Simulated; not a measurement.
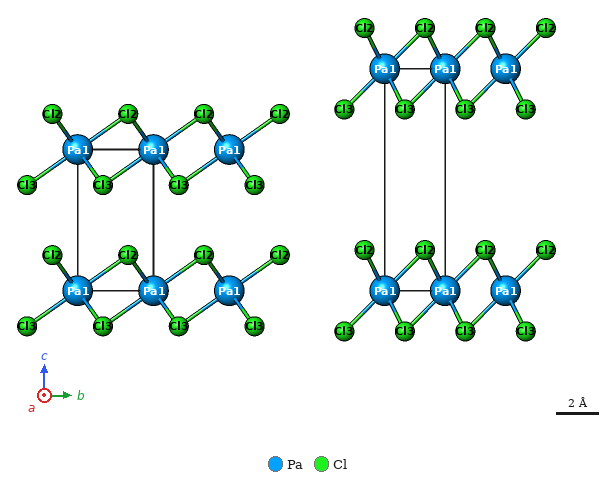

Two geometries of solid PaCl$_{2}$ (built on the CdI2 type) (coarse preliminary run), drawn at one scale. One is the start of a relaxation, the other its converged end. A ball-and-stick model of the cell of the calculation, repeated 1 × 2 × 1 with one cell outlined, seen along the a axis.

Computed with DFT PBEsol, scalar-relativistic, plane waves, PAW. (plane-wave cutoff 420 eV; k-point mesh 6 × 6 × 4; occupations gaussian; smearing width 0.05 eV; collinear spin; cell relaxed at fixed volume; force threshold 0.04 eV/Å; at most 40 steps)

> Which geometry has the lower energy?

The right one is the relaxed one. The largest moves relative to the cell, 0.74 Å, are those of Cl2 and Cl3. Cl3 goes along +c. Pa stays in place. The drawn cell changes at constant volume: a = b 4.229 → 3.373 Å (−20.2 %), c 6.822 → 10.724 Å (+57.2 %). Near-neighbour distances that change, for instance: Pa1–Pa1 4.229 → 3.373 Å, Pa1–Cl2 2.986 → 2.767 Å. Bond angles that change, for instance: Cl2–Pa1–Cl2 90.2° → 75.1°, Pa1–Cl2–Pa1 90.2° → 75.1°, Cl2–Pa1–Cl3 89.8° → 104.9°. The space group stays P-3m1 (No. 164). Over 14 accepted moves (17 points after the start) the energy falls by 1.833 eV per cell of the calculation. The largest force component goes from 0.69 to 0.00037 eV/Å. The pressure goes from −8.30 to −0.02 GPa. The line search rejected the trial step at point 9 of the run. At 2 points the geometry stayed and the basis and grid were re-selected for the new cell (energy shift of 0.209 eV per cell of the calculation at most each time).

Cost: a run of the PBEsol fixed-volume relaxation behind this (3 atoms in its input) needed 54 s (wall time) on 4 threads (processor not recorded). The program was a development build.
